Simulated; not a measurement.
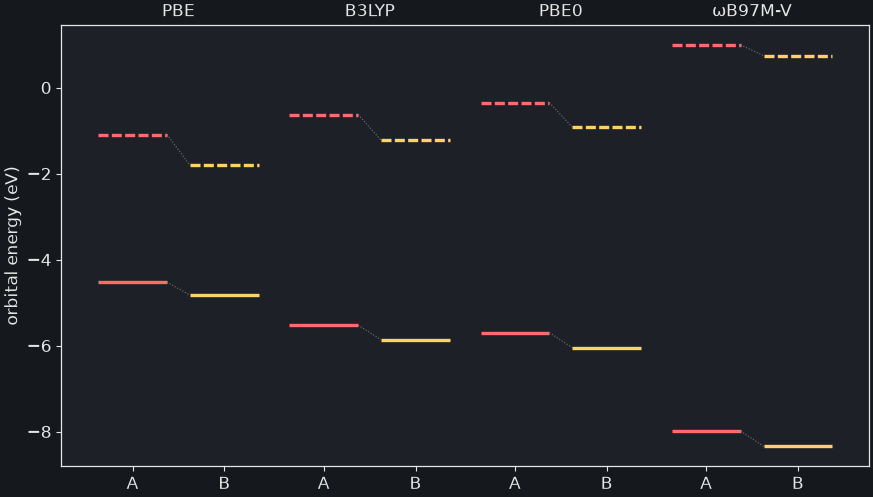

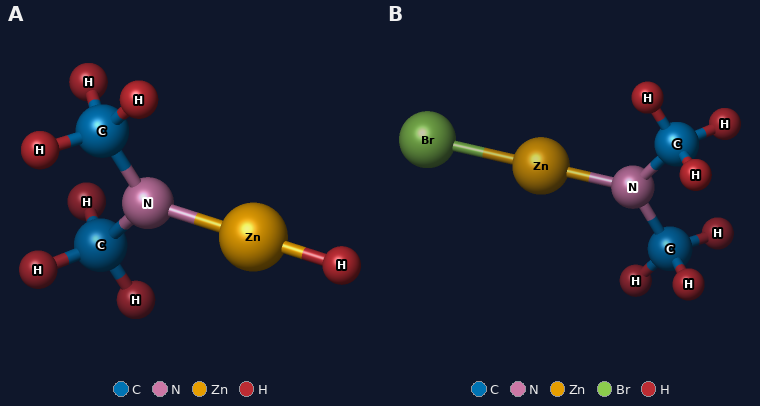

One change: A, C₂H₇NZn (SMILES C[N](C)[ZnH]), becomes B, C₂H₆BrNZn (SMILES C[N](C)[Zn][Br]). H on Zn is replaced by Br. HOMO (solid) and LUMO (dashed) computed in def2-TZVPP at PBE0-D4/def2-TZVP geometries, both minima by their frequencies, gas phase. Empty levels above zero depend strongly on the basis.

Question: What does the change do to HOMO and LUMO?

Answer: PBE: the HOMO falls by 0.31 eV, the LUMO falls by 0.71 eV, and the separation goes from 3.43 to 3.02 eV. B3LYP: the HOMO falls by 0.34 eV, the LUMO falls by 0.60 eV, and the separation goes from 4.90 to 4.64 eV. PBE0: the HOMO falls by 0.35 eV, the LUMO falls by 0.57 eV, and the separation goes from 5.35 to 5.13 eV. ωB97M-V: the HOMO falls by 0.36 eV, the LUMO falls by 0.24 eV, and the separation goes from 8.98 to 9.09 eV.

Question: Do the functionals agree on the effect?

Answer: They agree on the direction for both levels; the HOMO shift lies between −0.36 and −0.31 eV and the LUMO shift between −0.71 and −0.24 eV, while the separations themselves differ by up to 6.1 eV between functionals.

Known limits of this run: one conformer of each flexible molecule.
